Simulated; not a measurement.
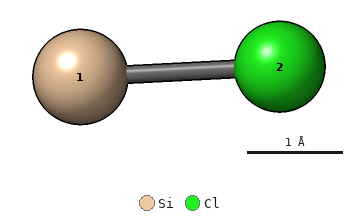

**Figure 1.** The starting structure (ball-and-stick view, seen at a tilt; atoms are numbered from 1 in the order of the input). Bond lengths as drawn: Cl–Si 2.11 Å.

**Run report: SiCl (charge +1), geometry relaxation**

- system: SiCl, charge +1
- method: CCSD(T)/cc-pVDZ, UHF

The geometry was optimised with CCSD(T)/cc-pVDZ. Figures and captions count atoms from 1; the log counts them from 0 in places.

### Log
```
The last accepted step is kept in runs//last_step.txt (removed where the run ends without a failure and the disk answers)
Functional definition: HF
  name "HF"
  exchange = exact_x
  correlation = 0
these checks for a lower state are left out or cut short: cluster_reference
703 factors; integrals over basis functions are off by at most 2.2e-9 eV
mean field evaluation 1: about -20355.0217 eV, gradient 2.1e1 eV
mean field evaluation 2: about -20355.0255 eV, gradient 2.1e1 eV
mean field evaluation 4: about -20358.3212 eV, gradient 1.3e0 eV
mean field evaluation 8: about -20358.3494 eV, gradient 6.6e-4 eV
mean field evaluation 16: about -20358.2981 eV, gradient 7.1e-1 eV
mean field -20358.34942386 eV, -748.1555419420 hartree, gradient 5.9e-9 eV, S^2 0.000000; 2 other end points of the search recorded, 0 dependent functions left out
10 core orbitals not correlated: weight in the atoms' cores, before any rotation towards them, 1.000 or more for the frozen orbitals, at most 0.000 for the correlated occupied ones
reference -20358.34942386 eV, -748.1555419420 hartree; 5, 5 occupied and 21, 21 virtual orbitals, 703 factors
second order -5.32279256 eV of doubles, -0.00000000 eV of singles
cycle   1  -5.72378218 eV  change   -4.0e-1 eV  update   9.4e-2
cycle   2  -5.93031045 eV  change   -2.1e-1 eV  update   3.2e-2
cycle   3  -6.01359726 eV  change   -8.3e-2 eV  update   2.2e-2
cycle   4  -6.00886804 eV  change    4.7e-3 eV  update   5.5e-3
cycle   5  -6.00807866 eV  change    7.9e-4 eV  update   2.2e-3
cycle   6  -6.00810153 eV  change   -2.3e-5 eV  update   7.4e-4
cycle   7  -6.00794553 eV  change    1.6e-4 eV  update   2.0e-4
cycle   8  -6.00798675 eV  change   -4.1e-5 eV  update   5.0e-5
cycle   9  -6.00799303 eV  change   -6.3e-6 eV  update   1.4e-5
cycle  10  -6.00798736 eV  change    5.7e-6 eV  update   3.6e-6
cycle  11  -6.00798780 eV  change   -4.4e-7 eV  update   9.7e-7
cycle  12  -6.00798753 eV  change    2.7e-7 eV  update   2.6e-7
cycle  13  -6.00798766 eV  change   -1.4e-7 eV  update   1.0e-7
cycle  14  -6.00798765 eV  change    1.9e-8 eV  update   3.7e-8
cycle  15  -6.00798789 eV  change   -2.5e-7 eV  update   1.6e-7
cycle  16  -6.00798801 eV  change   -1.2e-7 eV  update   6.7e-8
cycle  17  -6.00798804 eV  change   -2.9e-8 eV  update   2.3e-8
cycle  18  -6.00798804 eV  change   -2.2e-9 eV  update   9.1e-9
cycle  19  -6.00798804 eV  change    4.1e-9 eV  update   4.3e-9
cycle  20  -6.00798804 eV  change    1.1e-9 eV  update   1.7e-9
cycle  21  -6.00798804 eV  change   1.7e-10 eV  update  8.3e-10
perturbative correction -0.22136912 eV, -0.0081351653 hartree
the calculation of the forces begins
relax step   1: F+E_penalty+E_count = -20364.57878102 eV  Δ(F+E_penalty+E_count) = +0.000e0 eV  max|allowed force component| = 1.965e0 eV/Å  Δτ_max = 0.0000 Å  (62 SCF iters, accepted)
these checks for a lower state are left out or cut short: starts, cluster_reference, orbital_swaps, neighbouring_geometries, increment
703 factors; integrals over basis functions are off by at most 3.4e-9 eV
mean field evaluation 32: about -20358.5533 eV, gradient 2.5e-8 eV
mean field -20358.55326488 eV, -748.1630329611 hartree, gradient 2.5e-8 eV, S^2 0.000000; 0 other end points of the search recorded, 0 dependent functions left out
10 core orbitals not correlated: weight in the atoms' cores, before any rotation towards them, 1.000 or more for the frozen orbitals, at most 0.000 for the correlated occupied ones
reference -20358.55326488 eV, -748.1630329611 hartree; 5, 5 occupied and 21, 21 virtual orbitals, 703 factors
second order -5.29888710 eV of doubles, -0.00000000 eV of singles
cycle   1  -5.71588569 eV  change   -4.2e-1 eV  update   8.4e-2
cycle   2  -5.91610509 eV  change   -2.0e-1 eV  update   2.9e-2
cycle   3  -5.98271318 eV  change   -6.7e-2 eV  update   1.8e-2
cycle   4  -5.97864338 eV  change    4.1e-3 eV  update   4.0e-3
cycle   5  -5.97827902 eV  change    3.6e-4 eV  update   1.4e-3
cycle   6  -5.97817304 eV  change    1.1e-4 eV  update   4.4e-4
cycle   7  -5.97808178 eV  change    9.1e-5 eV  update   1.3e-4
cycle   8  -5.97811310 eV  change   -3.1e-5 eV  update   3.5e-5
cycle   9  -5.97811326 eV  change   -1.6e-7 eV  update   9.9e-6
cycle  10  -5.97811016 eV  change    3.1e-6 eV  update   2.3e-6
cycle  11  -5.97811007 eV  change    9.2e-8 eV  update   5.7e-7
cycle  12  -5.97810986 eV  change    2.1e-7 eV  update   1.3e-7
cycle  13  -5.97810980 eV  change    6.0e-8 eV  update   5.1e-8
cycle  14  -5.97810986 eV  change   -6.0e-8 eV  update   3.2e-8
cycle  15  -5.97810945 eV  change    4.0e-7 eV  update   8.6e-8
cycle  16  -5.97810943 eV  change    2.4e-8 eV  update   2.8e-8
cycle  17  -5.97810943 eV  change   -1.6e-9 eV  update   1.0e-8
cycle  18  -5.97810943 eV  change   8.7e-10 eV  update   3.8e-9
cycle  19  -5.97810943 eV  change   8.5e-10 eV  update   1.3e-9
cycle  20  -5.97810943 eV  change   3.1e-10 eV  update  4.3e-10
perturbative correction -0.20159713 eV, -0.0074085580 hartree
the calculation of the forces begins
relax step   2: F+E_penalty+E_count = -20364.73297144 eV  Δ(F+E_penalty+E_count) = -1.542e-1 eV  max|allowed force component| = 1.156e-1 eV/Å  Δτ_max = 0.0584 Å  (34 SCF iters, accepted)
these checks for a lower state are left out or cut short: starts, cluster_reference, orbital_swaps, neighbouring_geometries, increment
703 factors; integrals over basis functions are off by at most 3.5e-9 eV
mean field -20358.55673582 eV, -748.1631605161 hartree, gradient 5.1e-8 eV, S^2 0.000000; 0 other end points of the search recorded, 0 dependent functions left out
10 core orbitals not correlated: weight in the atoms' cores, before any rotation towards them, 1.000 or more for the frozen orbitals, at most 0.000 for the correlated occupied ones
reference -20358.55673582 eV, -748.1631605161 hartree; 5, 5 occupied and 21, 21 virtual orbitals, 703 factors
second order -5.29717172 eV of doubles, -0.00000000 eV of singles
cycle   1  -5.71515588 eV  change   -4.2e-1 eV  update   8.3e-2
cycle   2  -5.91506712 eV  change   -2.0e-1 eV  update   2.9e-2
cycle   3  -5.98066575 eV  change   -6.6e-2 eV  update   1.7e-2
cycle   4  -5.97664140 eV  change    4.0e-3 eV  update   3.9e-3
cycle   5  -5.97629323 eV  change    3.5e-4 eV  update   1.4e-3
cycle   6  -5.97618368 eV  change    1.1e-4 eV  update   4.3e-4
cycle   7  -5.97609614 eV  change    8.8e-5 eV  update   1.3e-4
cycle   8  -5.97612698 eV  change   -3.1e-5 eV  update   3.4e-5
cycle   9  -5.97612632 eV  change    6.6e-7 eV  update   9.7e-6
cycle  10  -5.97612338 eV  change    2.9e-6 eV  update   2.3e-6
cycle  11  -5.97612340 eV  change   -2.2e-8 eV  update   5.5e-7
cycle  12  -5.97612315 eV  change    2.5e-7 eV  update   1.4e-7
cycle  13  -5.97612321 eV  change   -5.4e-8 eV  update   5.0e-8
cycle  14  -5.97612320 eV  change    4.9e-9 eV  update   2.5e-8
cycle  15  -5.97612291 eV  change    2.9e-7 eV  update   8.7e-8
cycle  16  -5.97612287 eV  change    4.7e-8 eV  update   2.8e-8
cycle  17  -5.97612287 eV  change   -1.0e-9 eV  update   1.0e-8
cycle  18  -5.97612287 eV  change   -1.3e-9 eV  update   4.7e-9
cycle  19  -5.97612287 eV  change   -1.1e-9 eV  update   1.8e-9
cycle  20  -5.97612287 eV  change   5.1e-10 eV  update  6.6e-10
perturbative correction -0.20046005 eV, -0.0073667709 hartree
the calculation of the forces begins
relax step   3: F+E_penalty+E_count = -20364.73331874 eV  Δ(F+E_penalty+E_count) = -3.473e-4 eV  max|allowed force component| = 3.321e-2 eV/Å  Δτ_max = 0.0036 Å  (36 SCF iters, accepted)
these checks for a lower state are left out or cut short: starts, cluster_reference, orbital_swaps, neighbouring_geometries, increment
703 factors; integrals over basis functions are off by at most 3.5e-9 eV
mean field -20358.55583136 eV, -748.1631272779 hartree, gradient 6.3e-8 eV, S^2 0.000000; 0 other end points of the search recorded, 0 dependent functions left out
10 core orbitals not correlated: weight in the atoms' cores, before any rotation towards them, 1.000 or more for the frozen orbitals, at most 0.000 for the correlated occupied ones
reference -20358.55583136 eV, -748.1631272779 hartree; 5, 5 occupied and 21, 21 virtual orbitals, 703 factors
second order -5.29768555 eV of doubles, -0.00000000 eV of singles
cycle   1  -5.71537643 eV  change   -4.2e-1 eV  update   8.4e-2
cycle   2  -5.91537878 eV  change   -2.0e-1 eV  update   2.9e-2
cycle   3  -5.98127729 eV  change   -6.6e-2 eV  update   1.7e-2
cycle   4  -5.97723903 eV  change    4.0e-3 eV  update   4.0e-3
cycle   5  -5.97688666 eV  change    3.5e-4 eV  update   1.4e-3
cycle   6  -5.97677787 eV  change    1.1e-4 eV  update   4.4e-4
cycle   7  -5.97668956 eV  change    8.8e-5 eV  update   1.3e-4
cycle   8  -5.97672037 eV  change   -3.1e-5 eV  update   3.4e-5
cycle   9  -5.97672039 eV  change   -1.8e-8 eV  update   9.7e-6
cycle  10  -5.97671717 eV  change    3.2e-6 eV  update   2.3e-6
cycle  11  -5.97671722 eV  change   -4.5e-8 eV  update   5.6e-7
cycle  12  -5.97671692 eV  change    3.0e-7 eV  update   1.4e-7
cycle  13  -5.97671695 eV  change   -3.1e-8 eV  update   4.9e-8
cycle  14  -5.97671691 eV  change    4.0e-8 eV  update   2.4e-8
cycle  15  -5.97671650 eV  change    4.0e-7 eV  update   9.6e-8
cycle  16  -5.97671646 eV  change    4.7e-8 eV  update   3.5e-8
cycle  17  -5.97671645 eV  change    4.8e-9 eV  update   1.4e-8
cycle  18  -5.97671645 eV  change   -3.1e-9 eV  update   6.1e-9
cycle  19  -5.97671646 eV  change   -1.3e-9 eV  update   2.0e-9
cycle  20  -5.97671646 eV  change   9.4e-12 eV  update  8.3e-10
perturbative correction -0.20079766 eV, -0.0073791780 hartree
the calculation of the forces begins
relax step   4: F+E_penalty+E_count = -20364.73334548 eV  Δ(F+E_penalty+E_count) = -2.674e-5 eV  max|allowed force component| = 1.160e-2 eV/Å  Δτ_max = 0.0011 Å  (29 SCF iters, accepted)
these checks for a lower state are left out or cut short: starts, cluster_reference, orbital_swaps, neighbouring_geometries, increment
703 factors; integrals over basis functions are off by at most 3.5e-9 eV
mean field -20358.55607701 eV, -748.1631363053 hartree, gradient 2.8e-8 eV, S^2 0.000000; 0 other end points of the search recorded, 0 dependent functions left out
10 core orbitals not correlated: weight in the atoms' cores, before any rotation towards them, 1.000 or more for the frozen orbitals, at most 0.000 for the correlated occupied ones
reference -20358.55607701 eV, -748.1631363053 hartree; 5, 5 occupied and 21, 21 virtual orbitals, 703 factors
second order -5.29755227 eV of doubles, -0.00000000 eV of singles
cycle   1  -5.71531939 eV  change   -4.2e-1 eV  update   8.4e-2
cycle   2  -5.91529801 eV  change   -2.0e-1 eV  update   2.9e-2
cycle   3  -5.98111866 eV  change   -6.6e-2 eV  update   1.7e-2
cycle   4  -5.97708295 eV  change    4.0e-3 eV  update   4.0e-3
cycle   5  -5.97673284 eV  change    3.5e-4 eV  update   1.4e-3
cycle   6  -5.97662323 eV  change    1.1e-4 eV  update   4.3e-4
cycle   7  -5.97653559 eV  change    8.8e-5 eV  update   1.3e-4
cycle   8  -5.97656621 eV  change   -3.1e-5 eV  update   3.4e-5
cycle   9  -5.97656618 eV  change    3.0e-8 eV  update   9.7e-6
cycle  10  -5.97656315 eV  change    3.0e-6 eV  update   2.3e-6
cycle  11  -5.97656319 eV  change   -4.3e-8 eV  update   5.5e-7
cycle  12  -5.97656302 eV  change    1.7e-7 eV  update   1.3e-7
cycle  13  -5.97656305 eV  change   -2.6e-8 eV  update   4.5e-8
cycle  14  -5.97656306 eV  change   -1.2e-8 eV  update   2.3e-8
cycle  15  -5.97656243 eV  change    6.3e-7 eV  update   1.1e-7
cycle  16  -5.97656238 eV  change    4.7e-8 eV  update   3.8e-8
cycle  17  -5.97656236 eV  change    1.9e-8 eV  update   1.6e-8
cycle  18  -5.97656237 eV  change   -3.1e-9 eV  update   6.9e-9
cycle  19  -5.97656237 eV  change  -4.1e-10 eV  update   2.9e-9
cycle  20  -5.97656237 eV  change  -9.3e-11 eV  update   1.0e-9
perturbative correction -0.20070985 eV, -0.0073759508 hartree
the calculation of the forces begins
mean field evaluation 64: about -20358.5561 eV, gradient 2.8e-8 eV
relax step   5: F+E_penalty+E_count = -20364.73334923 eV  Δ(F+E_penalty+E_count) = -3.744e-6 eV  max|allowed force component| = 4.072e-6 eV/Å  Δτ_max = 0.0003 Å  (28 SCF iters, accepted)
these checks for a lower state are left out or cut short: cluster_reference
703 factors; integrals over basis functions are off by at most 3.5e-9 eV
mean field -20358.55607701 eV, -748.1631363053 hartree, gradient 2.8e-8 eV, S^2 0.000000; 3 other end points of the search recorded, 0 dependent functions left out
10 core orbitals not correlated: weight in the atoms' cores, before any rotation towards them, 1.000 or more for the frozen orbitals, at most 0.000 for the correlated occupied ones
reference -20358.55607701 eV, -748.1631363053 hartree; 5, 5 occupied and 21, 21 virtual orbitals, 703 factors
second order -5.29755227 eV of doubles, -0.00000000 eV of singles
cycle   1  -5.71531939 eV  change   -4.2e-1 eV  update   8.4e-2
cycle   2  -5.91529801 eV  change   -2.0e-1 eV  update   2.9e-2
cycle   3  -5.98111866 eV  change   -6.6e-2 eV  update   1.7e-2
cycle   4  -5.97708295 eV  change    4.0e-3 eV  update   4.0e-3
cycle   5  -5.97673284 eV  change    3.5e-4 eV  update   1.4e-3
cycle   6  -5.97662323 eV  change    1.1e-4 eV  update   4.3e-4
cycle   7  -5.97653559 eV  change    8.8e-5 eV  update   1.3e-4
cycle   8  -5.97656621 eV  change   -3.1e-5 eV  update   3.4e-5
cycle   9  -5.97656618 eV  change    3.0e-8 eV  update   9.7e-6
cycle  10  -5.97656315 eV  change    3.0e-6 eV  update   2.3e-6
cycle  11  -5.97656319 eV  change   -4.3e-8 eV  update   5.5e-7
cycle  12  -5.97656302 eV  change    1.7e-7 eV  update   1.3e-7
cycle  13  -5.97656305 eV  change   -2.6e-8 eV  update   4.5e-8
cycle  14  -5.97656306 eV  change   -1.2e-8 eV  update   2.3e-8
cycle  15  -5.97656243 eV  change    6.3e-7 eV  update   1.1e-7
cycle  16  -5.97656238 eV  change    4.7e-8 eV  update   3.8e-8
cycle  17  -5.97656236 eV  change    1.9e-8 eV  update   1.6e-8
cycle  18  -5.97656237 eV  change   -3.1e-9 eV  update   6.9e-9
cycle  19  -5.97656237 eV  change  -4.1e-10 eV  update   2.9e-9
cycle  20  -5.97656237 eV  change  -9.3e-11 eV  update   1.0e-9
```

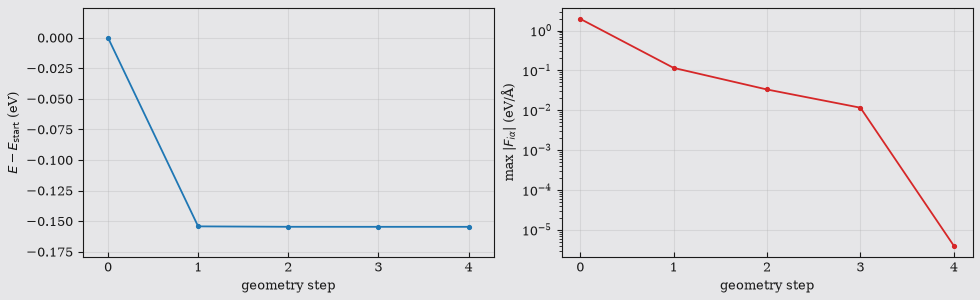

**Figure 2.** Progress of the relaxation, step by step (the first geometry is step 0 here and step 1 in the log).

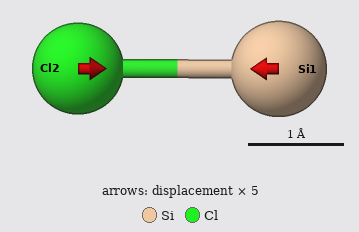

**Figure 3.** The starting structure with the displacements as red arrows, magnified 5 times (ball-and-stick view, seen at an oblique angle). The two geometries are laid on each other by the best rigid fit. The largest moves after the best rigid fit, 0.061 Å, are those of Si1 and Cl2. Largest moves by element: Si 0.061 Å, Cl 0.061 Å. Among the contacts that change: Si1–Cl2 2.113 → 1.990 Å. The energy falls by 0.155 eV in 4 geometry steps. The largest force component goes from 2 to under 0.0001 eV/Å. (Atoms are counted from 1 in the order of the input.)

```
perturbative correction -0.20070985 eV, -0.0073759508 hartree
the calculation of the forces begins
Total energy: -20364.73334923 eV, -748.3901468721 hartree
Atom 0 at     0.849119    -0.282773     0.435359 Å, force     0.000004    -0.000001     0.000002 eV/Å
Atom 1 at    -0.849119     0.282773    -0.435359 Å, force    -0.000004     0.000001    -0.000002 eV/Å
Dipole moment:     0.623284    -0.207566     0.319569 e Å
Checks for a lower state left out: cluster_reference
```

### Trajectory as extended XYZ (Å, eV, eV/Å), 5 frames, from step=1 to step=5
```
2
Properties=species:S:1:pos:R:3:forces:R:3 step=1 energy=-20364.57878
Si    0.9013   -0.3002    0.4621   -1.9654   0.6545  -1.0077
Cl   -0.9013    0.3002   -0.4621    1.9654  -0.6545   1.0077
2
Properties=species:S:1:pos:R:3:forces:R:3 step=2 energy=-20364.73297
Si    0.8515   -0.2836    0.4366   -0.1156   0.0385  -0.0593
Cl   -0.8515    0.2836   -0.4366    0.1156  -0.0385   0.0593
2
Properties=species:S:1:pos:R:3:forces:R:3 step=3 energy=-20364.73332
Si    0.8485   -0.2826    0.4350    0.0332  -0.0111   0.0170
Cl   -0.8485    0.2826   -0.4350   -0.0332   0.0111  -0.0170
2
Properties=species:S:1:pos:R:3:forces:R:3 step=4 energy=-20364.73335
Si    0.8494   -0.2829    0.4355   -0.0116   0.0039  -0.0059
Cl   -0.8494    0.2829   -0.4355    0.0116  -0.0039   0.0059
2
Properties=species:S:1:pos:R:3:forces:R:3 step=5 energy=-20364.73335
Si    0.8491   -0.2828    0.4354    0.0000   0.0000   0.0000
Cl   -0.8491    0.2828   -0.4354    0.0000   0.0000   0.0000
```

This output came from the following input.

### Input file
```yaml
crystal:
  periodic: [false, false, false]
  atoms:
    - {symbol: Si, position_ang: [0.901328, -0.300160, 0.462127]}
    - {symbol: Cl, position_ang: [-0.901328, 0.300160, -0.462127]}
basis:
  gaussian:
    orbitals: cc-pVDZ
total_charge: 1
magnetization:
  spin_polarized: true
correlation:
  method: ccsd_t
accuracy: high
scf:
  omitted_lower_state_checks: [cluster_reference]
relax: {}
```

Command:
```bash
dft run job.yaml --threads 1 --pin off --max-ram 3480MiB --events-out events.jsonl --progress --plain --runs-dir runs
```

### Results in brief

```tsv
quantity	value
outcome	converged
total energy	−748.390147 hartree
SCF energy	−748.163136 hartree
MP2 energy	−748.357818 hartree
CCSD energy	−748.382771 hartree
correlation energy	−0.227011 hartree
(T) correction	−0.007376 hartree
basis functions	36
largest force	0.000 eV/Å
T1 diagnostic	0.021
SCF solution under orbital rotations	stable
hardware	1 thread of AMD EPYC (Zen 5), 64 GiB of memory available, shared host
wall time	6.6 s
peak memory	0.16 GiB
```
